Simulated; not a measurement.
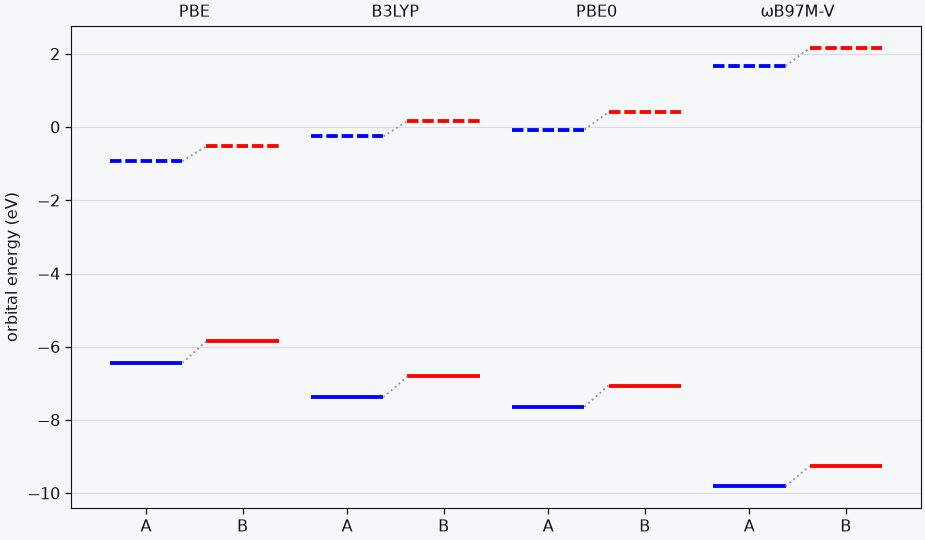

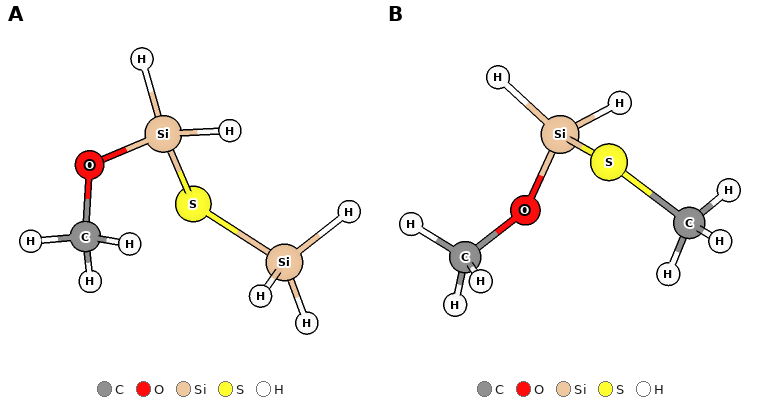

One change: A, CH₈OSSi₂ (SMILES CO[SiH2]S[SiH3]), becomes B, C₂H₈OSSi (SMILES CO[SiH2]SC). SiH₃ on S is replaced by CH₃. HOMO (solid) and LUMO (dashed) computed in def2-TZVPP at PBE0-D4/def2-TZVP geometries, both minima by their frequencies, gas phase. Empty levels above zero depend strongly on the basis.

What does the change do to HOMO and LUMO?

PBE: the HOMO rises by 0.59 eV, the LUMO rises by 0.41 eV, and the separation goes from 5.51 to 5.33 eV. B3LYP: the HOMO rises by 0.57 eV, the LUMO rises by 0.42 eV, and the separation goes from 7.13 to 6.98 eV. PBE0: the HOMO rises by 0.58 eV, the LUMO rises by 0.48 eV, and the separation goes from 7.57 to 7.47 eV. ωB97M-V: the HOMO rises by 0.55 eV, the LUMO rises by 0.49 eV, and the separation goes from 11.48 to 11.42 eV.

Do the functionals agree on the effect?

They agree on the direction for both levels; the HOMO shift lies between 0.55 and 0.59 eV and the LUMO shift between 0.41 and 0.49 eV, while the separations themselves differ by up to 6.1 eV between functionals.

Note: one conformer of each flexible molecule.
